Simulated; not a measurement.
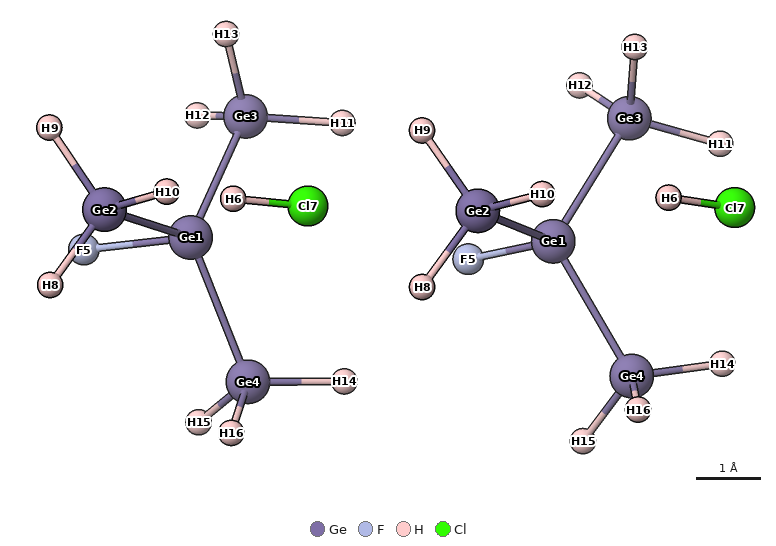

Two geometries of Ge4H10ClF (started from a transition state, displaced along its imaginary mode), drawn at one scale. One is the start of a relaxation, the other its converged end. A ball-and-stick model, seen from a free direction.

All numbers below come from RKS PBE0-D4/def2-TZVP. Set-up: force threshold 0.005 eV/Å; at most 200 steps.

Which of the two is the end point?

Answer. The right one is the relaxed one. After 21 accepted moves (22 points after the start) the energy has fallen by 0.852 eV. The largest force component goes from 1.8 to 0.0045 eV/Å. The line search rejected the trial step at point 8 of the run, counted from 0. H6 moves most after the best rigid fit: 0.74 Å. Largest moves by element: H 0.74 Å, F 0.63 Å, Cl 0.62 Å, Ge 0.47 Å. Some distances before and after: Ge2–H6 2.136 → 3.098 Å, Ge2–Cl7 3.186 → 4.021 Å, Ge1–Cl7 2.777 → 3.591 Å, Ge1–F5 1.847 → 1.768 Å. Bond angles that change, for instance: Ge2–Ge1–F5 80.6° → 102.3°, Ge1–Ge2–H8 116.8° → 110.9°, Ge2–Ge1–Ge4 119.0° → 113.4°.

The PBE0-D4/def2-TZVP run behind this (16 atoms in its input) took 90 s on one NVIDIA H100 GPU, with 4 threads of AMD EPYC 7R13. Command: `dft run in.yaml --threads 4 --pin off --events-out ev --progress --plain --max-ram 41984MiB --backend cuda --devices 0, --max-vram 37GiB`. The host and GPU were shared, and the program was a development build.
